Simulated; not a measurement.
**Single-point calculation of SrMnO3**

System: SrMnO3 (Pm-3m, 5 atoms in the cell).
Method: DFT PBE+U, scalar-relativistic, plane waves, PAW, Ueff = 3.9 eV on Mn d, spin-polarised.

The structure was built on a prototype by a generator; it need not be a known phase. Figures and captions count atoms from 1; the log counts them from 0 in places.

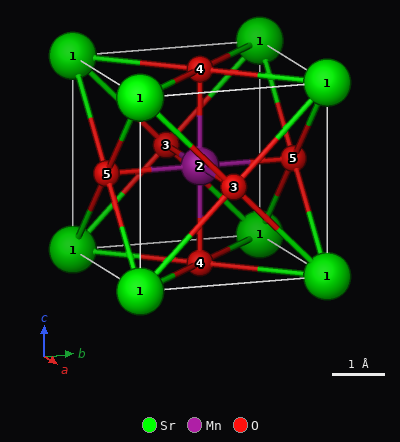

Figure 1. The structure (ball-and-stick view of the cell of the calculation, seen slightly off an axis; atoms are numbered from 1 in the order of the input).

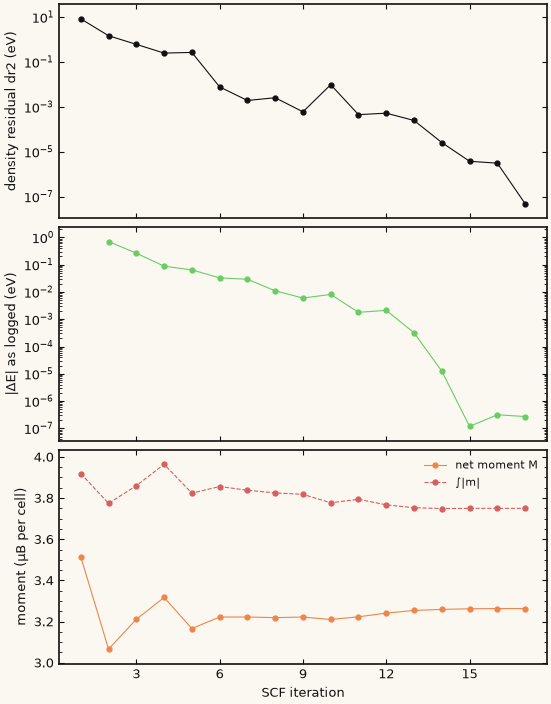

Figure 2. Convergence of the self-consistent field: density residual dr2, size of the energy change and magnetic moment against the SCF iteration. The residual comes down, with one marked jump up, by a factor of about 15, at step 10. The net moment goes from 3.5 to 3.3 μB per cell.

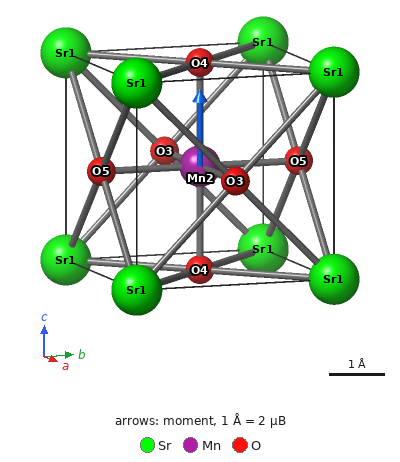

Figure 3. Magnetic moments of the sites as blue arrows (ball-and-stick view of the cell of the calculation, seen slightly off an axis; atoms are numbered from 1 in the order of the input); small moments hardly show. The run is collinear, so the axis drawn is arbitrary. Site moments: Mn2 (2.90 μB). They are counted near the atoms and needn't add up to the moment of the cell.

The input and output of the run follow.

## The input
```yaml
crystal:
  lattice:
    - [3.875501402, 0.0, 0.0]
    - [0.0, 3.875501402, 0.0]
    - [0.0, 0.0, 3.875501402]
  atoms:
    - { symbol: Sr, position: [0.0, 0.0, 0.0] }
    - { symbol: Mn, position: [0.5, 0.5, 0.5], spin: 3.19 }
    - { symbol: O, position: [0.0, 0.5, 0.5] }
    - { symbol: O, position: [0.5, 0.5, 0.0] }
    - { symbol: O, position: [0.5, 0.0, 0.5] }
basis:
  ecutwfc: 420
kpoints:
  mp_grid: { grid: [10, 10, 10] }
  band_path:
    path: [[0.0, 0.0, 0.0], [0.0, 0.5, 0.0], [0.5, 0.5, 0.0], [0.5, 0.5, 0.5]]
    npoints: 1
hamiltonian:
  xc: pbe
  hubbard: { sites: [{ species: Mn, l: d, u_eff: 3.9 }] }
scf:
  occupations: { method: gaussian, width: 0.1 }
  n_extra_bands: 5
output:
  forces: true
  stress: true
  eigenvalues: true
  populations: true
magnetization:
  spin_polarized: true
```

Launch command:
```bash
dft run input.yaml --threads 2 --pin off --max-ram 5120MiB --backend cpu --events-out ev --progress --plain --runs-dir out
```

## Log
```
Warning: the band count 27 (scf.n_extra_bands) hosts the net moment |M| = 3.1900 μB (N_el = 43) but caps the reachable moment at 2·n_bands − N_el = 11.0000 μB, below the 29 bands that the automatic rule leaves for it — a moment growing past the seed, or the majority channel's smearing tail, pins there with fewer empty majority states than that count leaves; raise or omit scf.n_extra_bands unless the cap is intended
Sr: projections on atomic orbitals take those of the free atom [Ar 3d10] 4s2 4p6 5s2, of charge +0.00 (hamiltonian.pseudopotentials.projection_atoms); the dataset's partial waves leave at most 2.8e-6 of an orbital's norm unspanned inside its sphere
Mn: projections on atomic orbitals take those of the free atom [Ne] 3s2 3p6 3d5 4s2, of charge +0.00 (hamiltonian.pseudopotentials.projection_atoms); the dataset's partial waves leave at most 9.0e-7 of an orbital's norm unspanned inside its sphere
O: projections on atomic orbitals take those of the free atom [He] 2s2 2p4, of charge +0.00 (hamiltonian.pseudopotentials.projection_atoms); the dataset's partial waves leave at most 1.9e-8 of an orbital's norm unspanned inside its sphere
scf.n_extra_bands = 5 over 22 filled bands (N_el = 43.0): the run solves 27 bands
Engine: dft, aarch64-unknown-linux-gnu
Pseudopotentials: kind: paw
Pseudopotential: Sr, paw, valence charge 10, recommended cutoff 420 eV (normal), Sr.paw
Pseudopotential: Mn, paw, valence charge 15, recommended cutoff 420 eV (normal), Mn.paw
Pseudopotential: O, paw, valence charge 6, recommended cutoff 420 eV (normal), O.paw
Functional definition: PBE
  parameter kappa = 0.804
  parameter beta = 0.06672455060314922
  exchange = pbe_x(kappa = kappa, mu = beta*pi^2/3)
  correlation = pbe_c(beta = beta)
Crystal: 5 atoms, lattice volume = 58.208 Å³
Basis set: ecut = 420 eV, 1141 PW (Γ), exchange–correlation on 54×54×54 points (8 copies of the dense FFT grid, shifted against one another)
Bands: 27, of which v1, the nominal top of the filled ones, is band 22 counted from 1 (21 counted from 0)
Symmetry: 48 space group operations
Space group: Pm-3m (ITA 221), of the structure as read, at distance tolerance 3.9e-5 Å
Magnetic group: BNS 221.92 (UNI 1594), of the structure as read, at distance tolerance 3.9e-5 Å
k-points: 56 of 1000
Non-local potential: Sr, projectors of the file, l = 0: 3, l = 1: 2, l = 2: 2
Non-local potential: Mn, projectors of the file, l = 0: 3, l = 1: 2, l = 2: 3, l = 3: 1
Non-local potential: O, projectors of the file, l = 0: 2, l = 1: 2, l = 2: 1
PAW form: soft (Blöchl's): semilocal exchange-correlation on the pseudo side does not see the compensation charge
PAW one-centre angular grid: Sr, 110 points (default); XC on 64 Gauss nodes
PAW one-centre angular grid: Mn, 590 points (default); XC on 64 Gauss nodes
PAW one-centre angular grid: O, 110 points (default); XC on 64 Gauss nodes
Initial density: superposition of atomic densities (chi_scale 0.1, normalization cell, long waves kept (reshape's long-wave potential 0.00 eV rms))
Starting moments: Σ|m| = 3.19 μB on 1 of 5 sites
Initial wavefunctions: pseudopotential atomic-orbital guess
Functional: x = pbe(κ = 0.804, μ = 0.2195149727645171), c = pbe(β = 0.06672455060314922)
SCF iter   1: F=—  HF=-9146.671599 eV  |F-HF|=—  |Δ(HF+E_count)|=         —  Δρ=9.46e-2 (↑9.46e-2 ↓4.37e-2)  dr2=8.40e0  dr2_m=7.16e-1  M=3.514 μB ∫|m|=3.919 μB  β_m=1.00  ethr=3.10e-3  ⟨swp⟩=6.6  Hψ=13720  notcnv=0
preconditioner: auto → Kerker (q_TF=auto, 2.594 Å⁻¹)  [metal: Δε(μ)=0.003 eV  Ē_g=11.717 eV  σ=0.100 eV  W_gap=0.02  n_scr=18 (ndim 8)  ℏωp=28.0 eV  f_vac=0.000  D(μ)=3.32/eV (n_scr^D=26)]
spin=Collinear: Kerker preconditioning applied to the charge; magnetization (m = ρ↑ − ρ↓) channel mixes plain (no charge-response kernel on spin).
SCF iter   2: F=—  HF=-9145.968599 eV  |F-HF|=—  |Δ(HF+E_count)|=   7.03e-1  Δρ=3.40e-2 (↑3.40e-2 ↓2.43e-2)  dr2=1.48e0  dr2_m=8.48e-2  M=3.066 μB ∫|m|=3.774 μB  β_m=0.30  ethr=3.10e-3  ⟨swp⟩=3.0  Hψ=7061  notcnv=0  defer=141
SCF iter   3: F=—  HF=-9146.232361 eV  |F-HF|=—  |Δ(HF+E_count)|=   2.64e-1  Δρ=1.99e-2 (↑1.99e-2 ↓1.54e-2)  dr2=6.12e-1  dr2_m=2.38e-2  M=3.211 μB ∫|m|=3.860 μB  β_m=1.00  ethr=3.10e-3  ⟨swp⟩=2.1  Hψ=3944  notcnv=0  defer=142
SCF iter   4: F=—  HF=-9146.320500 eV  |F-HF|=—  |Δ(HF+E_count)|=   8.81e-2  Δρ=1.93e-2 (↑1.93e-2 ↓7.70e-3)  dr2=2.50e-1  dr2_m=2.56e-2  M=3.317 μB ∫|m|=3.964 μB  β_m=1.00  ethr=1.42e-3  ⟨swp⟩=3.1  Hψ=5861  notcnv=0  defer=142
SCF iter   5: F=—  HF=-9146.384909 eV  |F-HF|=—  |Δ(HF+E_count)|=   6.44e-2  Δρ=1.65e-2 (↑1.65e-2 ↓7.15e-3)  dr2=2.67e-1  dr2_m=2.83e-2  M=3.166 μB ∫|m|=3.824 μB  β_m=0.30  ethr=5.80e-4  ⟨swp⟩=2.7  Hψ=6610  notcnv=0  defer=118
SCF iter   6: F=—  HF=-9146.417739 eV  |F-HF|=—  |Δ(HF+E_count)|=   3.28e-2  Δρ=3.55e-3 (↑3.55e-3 ↓2.55e-3)  dr2=7.76e-3  dr2_m=3.65e-3  M=3.222 μB ∫|m|=3.856 μB  β_m=1.00  ethr=5.80e-4  ⟨swp⟩=2.2  Hψ=3760  notcnv=0  defer=118
SCF iter   7: F=—  HF=-9146.446959 eV  |F-HF|=—  |Δ(HF+E_count)|=   2.92e-2  Δρ=1.48e-3 (↑1.48e-3 ↓7.98e-4)  dr2=1.93e-3  dr2_m=2.79e-4  M=3.222 μB ∫|m|=3.838 μB  β_m=0.30  ethr=1.80e-5  ⟨swp⟩=2.2  Hψ=5463  notcnv=0  defer=118
SCF iter   8: F=—  HF=-9146.457969 eV  |F-HF|=—  |Δ(HF+E_count)|=   1.10e-2  Δρ=2.03e-3 (↑2.03e-3 ↓6.89e-4)  dr2=2.56e-3  dr2_m=5.44e-4  M=3.219 μB ∫|m|=3.825 μB  β_m=0.30  ethr=4.49e-6  ⟨swp⟩=2.7  Hψ=5767  notcnv=0  defer=118
Mixer restart at iter 8: flushing history
spin-set hold released at iteration 8 (site moments contracting): the magnetisation degrees of freedom join the quasi-Newton model from the next iteration; the mixer history was flushed
SCF iter   9: F=—  HF=-9146.463954 eV  |F-HF|=—  |Δ(HF+E_count)|=   5.98e-3  Δρ=1.29e-3 (↑1.29e-3 ↓8.81e-4)  dr2=6.03e-4  dr2_m=4.95e-4  M=3.222 μB ∫|m|=3.818 μB  β_m=0.60  ethr=4.49e-6  ⟨swp⟩=2.2  Hψ=4469  notcnv=0  defer=118
SCF iter  10: F=—  HF=-9146.472085 eV  |F-HF|=—  |Δ(HF+E_count)|=   8.13e-3  Δρ=3.90e-3 (↑3.90e-3 ↓5.14e-4)  dr2=9.76e-3  dr2_m=1.95e-3  M=3.210 μB ∫|m|=3.777 μB  β_m=0.31  ethr=1.40e-6  ⟨swp⟩=2.0  Hψ=5137  notcnv=0  defer=118  recentre
SCF iter  11: F=—  HF=-9146.470298 eV  |F-HF|=—  |Δ(HF+E_count)|=   1.79e-3  Δρ=1.30e-3 (↑1.30e-3 ↓9.47e-4)  dr2=4.51e-4  dr2_m=6.22e-4  M=3.223 μB ∫|m|=3.794 μB  β_m=0.51  ethr=1.40e-6  ⟨swp⟩=2.0  Hψ=5727  notcnv=0  defer=113
SCF iter  12: F=—  HF=-9146.472419 eV  |F-HF|=—  |Δ(HF+E_count)|=   2.12e-3  Δρ=9.35e-4 (↑4.81e-4 ↓9.35e-4)  dr2=5.25e-4  dr2_m=1.53e-4  M=3.241 μB ∫|m|=3.767 μB  β_m=0.88  ethr=1.05e-6  ⟨swp⟩=2.0  Hψ=5512  notcnv=0  defer=113
SCF iter  13: F=—  HF=-9146.472738 eV  |F-HF|=—  |Δ(HF+E_count)|=   3.19e-4  Δρ=4.59e-4 (↑4.17e-4 ↓4.59e-4)  dr2=2.48e-4  dr2_m=4.86e-5  M=3.254 μB ∫|m|=3.753 μB  β_m=0.94  ethr=1.05e-6  ⟨swp⟩=2.2  Hψ=4699  notcnv=0  defer=114
SCF iter  14: F=—  HF=-9146.472751 eV  |F-HF|=—  |Δ(HF+E_count)|=   1.25e-5  Δρ=1.67e-4 (↑1.67e-4 ↓8.18e-5)  dr2=2.58e-5  dr2_m=2.33e-6  M=3.259 μB ∫|m|=3.749 μB  β_m=0.97  ethr=5.76e-7  ⟨swp⟩=1.6  Hψ=3771  notcnv=0  defer=114
SCF iter  15: F=—  HF=-9146.472751 eV  |F-HF|=—  |Δ(HF+E_count)|=   1.18e-7  Δρ=6.26e-5 (↑4.12e-5 ↓6.26e-5)  dr2=3.77e-6  dr2_m=7.07e-7  M=3.262 μB ∫|m|=3.750 μB  β_m=0.99  ethr=6.01e-8  ⟨swp⟩=1.7  Hψ=3516  notcnv=0  defer=114
SCF iter  16: F=—  HF=-9146.472751 eV  |F-HF|=—  |Δ(HF+E_count)|=   3.15e-7  Δρ=4.90e-5 (↑4.90e-5 ↓3.19e-5)  dr2=3.10e-6  dr2_m=2.40e-7  M=3.263 μB ∫|m|=3.750 μB  β_m=0.99  ethr=8.78e-9  ⟨swp⟩=1.5  Hψ=3782  notcnv=0  defer=114
SCF iter  17: F=-9146.472751 eV  HF=-9146.472751 eV  |F-HF|=3.42e-8  |Δ(HF+E_count)|=   2.71e-7  Δρ=4.63e-6 (↑3.46e-6 ↓4.63e-6)  dr2=4.87e-8  dr2_m=7.17e-10  M=3.263 μB ∫|m|=3.750 μB  ethr=2.33e-10  ⟨swp⟩=7.8  Hψ=13536  notcnv=0
SCF 1 converged in 17 iterations: F = -9146.472751 eV  dr2 = 4.87e-8
  greatest PAW one-centre occupation: 1.000 electrons in one spin orbital (limit 2), on the Mn atom at site 1 (counted from 0), in its partial waves of l = 0
NSCF: frozen V_eff on 4 k-points
SCF converged after 17 iterations
Magnetization: 3.2633 μB (23.1317 up, 19.8683 down)
Absolute magnetization: 3.7763 μB (∫|ρ↑−ρ↓|, with the PAW one-centre terms)
Spin contamination: 0.1878 ħ² per cell (⟨S²⟩ above its minimum at these occupations)
Per-site moments (μB) at R_I (Å): [(0.006862889698368557, 1.130412245264021), (2.900412741001549, 0.7993221641625), (-0.025862282785705498, 0.7993221641625), (-0.025862282785705144, 0.7993221641625), (-0.025862282785705435, 0.7993221641625)]
Free energy (F): -9146.472751 eV
Harris-Foulkes:  -9146.472751 eV  (|F-HF|=3.42e-8)
Internal energy: -9146.462436 eV  (E = F + TS)
E sigma→0 (E₀):  -9146.467593 eV
Entropy (-TS):   -0.010315 eV (-2.063 meV/atom)
Fermi energy:    9.914307 eV
--- Per-component energies (eV) ---
  E_band       = -333.231298
  E_kinetic    = 1069.739124
  E_local      = -3808.205450  (includes V_loc(G=0)·N_el)
  E_nonlocal   = 585.282487
  E_hartree    = 1427.059725
  E_xc         = -509.243654
  E_vxc        = -591.228532  (∫ρ·V_xc dr)
  E_hubbard    = 2.363168  (on-site DFT+U / exact-exchange correction)
  E_vhub       = -5.101794  (the Hubbard potential's part of the band-sum identity)
  E_paw        = -4464.561920  (= ΣΔE_a)
  E_vpaw       = -437.836991  (= ΣTr[D̂ρ^β])
  E_aug_tail   = 0.007324  (compensation charges beyond the density's cutoff)
  E_ewald      = -3448.903238
  E_smearing   = -0.010315  (= −TS)
  E_closure    = 0.000000  (closes the sum)
  Σ components = -9146.472751   (vs F -9146.472751, Δ=0.00e0)
--- Forces (eV/Å), atoms counted from 1 ---
  atom   1  Sr    -0.00000000     0.00000000     0.00000000
  atom   2  Mn     0.00000000    -0.00000000     0.00000000
  atom   3  O      0.00000000    -0.00000000    -0.00000000
  atom   4  O      0.00000000     0.00000000    -0.00000000
  atom   5  O     -0.00000000    -0.00000000    -0.00000000
  max |Σ_I F_I| component: 7.15e-29 eV/Å
--- Stress (GPa, compression-positive) ---
       -0.048754      -0.000000       0.000000
       -0.000000      -0.048754       0.000000
        0.000000       0.000000      -0.048754
  P = ⅓ Tr σ = -0.0488 GPa (-0.488 kbar)
--- Band table (eV; the first three rows and the last of 112) ---
  k-point 0 ↑: bands = ["-71.7472", "-40.4224", "-40.4224", "-40.4224", "-22.4022", "-7.8685", "-6.5269", "-6.5269", "-4.4109", "-4.4109", "-4.4109", "5.3819", "5.3819", "5.3819", "6.3217", "6.3217", "6.3217", "8.7904", "8.7904", "8.7904", "8.9431", "8.9431", "9.5329", "9.5329", "9.5329", "15.6813", "15.6813"]
  k-point 1 ↑: bands = ["-71.7472", "-40.4228", "-40.4224", "-40.4224", "-22.3997", "-7.8634", "-6.5589", "-6.5230", "-4.4057", "-4.4057", "-4.3485", "5.2994", "5.2994", "5.3844", "6.0557", "6.3561", "6.3561", "8.6194", "8.7021", "8.8166", "8.8166", "8.9449", "9.5255", "9.5255", "9.9785", "15.8481", "15.8596"]
  k-point 2 ↑: bands = ["-71.7472", "-40.4237", "-40.4223", "-40.4223", "-22.3930", "-7.8608", "-6.6156", "-6.5128", "-4.3921", "-4.3921", "-4.1997", "5.1199", "5.1199", "5.3912", "5.4624", "6.4048", "6.4048", "8.1860", "8.4882", "8.8881", "8.8881", "8.9465", "9.5140", "9.5140", "10.6408", "16.3106", "16.3238"]
  k-point 55 ↓: bands = ["-68.0270", "-36.7994", "-36.7994", "-36.7994", "-22.3270", "-6.5919", "-6.5919", "-6.5919", "-4.6720", "-4.6720", "-4.6720", "4.0242", "5.7422", "5.7422", "6.6717", "6.6717", "6.6717", "10.0765", "10.0765", "10.0765", "14.0305", "14.0305", "14.0305", "16.0399", "16.0399", "17.2452", "17.2452"]
Occupation matrices written to [file]
--- Löwdin populations: 5 sites ---
  site symbol       q [e]    m [muB]
     0     Sr      8.2906     0.0132
     1     Mn     13.5884     3.2420
     2      O      6.9231    -0.0085
     3      O      6.9231    -0.0085
     4      O      6.9231    -0.0085
  spilling = 0.008182 (of n_electrons = 43.000000)
```

## Key numbers

- outcome: converged
- space group (tolerance 0.01 Å): Pm-3m (221)
- electrons treated: 43
- free energy: −9146.4728 eV
- Fermi energy: 9.914 eV
- gap on the k-point mesh: none (metallic)
- net moment of the cell: 3.26 μB
- integrated absolute moment: 3.78 μB
- pressure: −0.05 GPa
- largest force (length of the vector): under 0.001 eV/Å
- hardware: 2 threads of Arm Neoverse V1, 24 GiB of memory available, shared host
- wall time: 12 s (CPU time 23 s)
- peak memory: 0.49 GiB

## Notes

The electronic state found may not be the lowest one.
